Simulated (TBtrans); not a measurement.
# Conductance against thickness: layers of TiN(001) between W(100) leads

Runs of layers of TiN(001) between W(100) leads, by PBEsol in SIESTA and TBtrans, DZP basis; each point is a run of its own. The atoms stand where they were built, without relaxation. Spin–orbit coupling is left out. Both spins are treated alike.

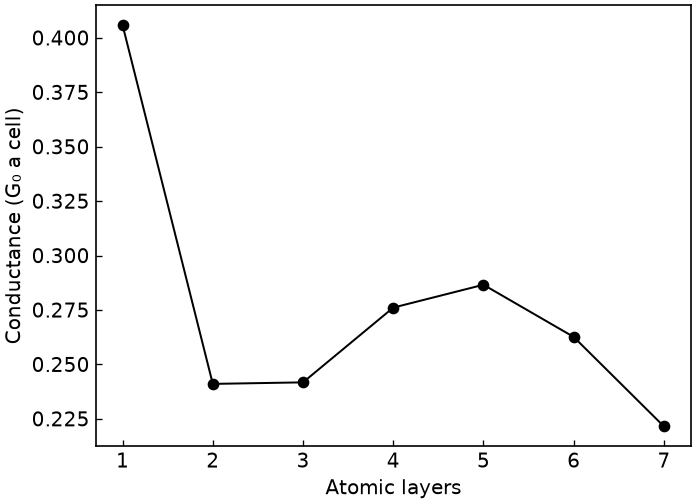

With one layer the conductance is 0.406 G₀ a cell, with seven it is 0.221.

Unless a measurement is named, the values are calculated.

Wall times in the study that this comes from, which may hold more runs than are used here (TBtrans, transmission, PBEsol, k-mesh 8×8×2, basis DZP, transverse mesh 16×16), all on 4 MPI ranks of Arm Neoverse V1, shared host:

| formula | atoms | wall time |
| --- | --- | --- |
| TiW13N | 15 | 83 s |
| TiW6N | 16 | 83 s |
| Ti3W13N3 | 19 | 88 s |
| TiW3N | 20 | 89 s |
| Ti5W13N5 | 23 | 1.7 min |
| TiW2N | 24 | 1.7 min |
| Ti7W13N7 | 27 | 1.8 min |

Each time is that of one step. Some steps read the files of earlier runs, which need not all be listed here.
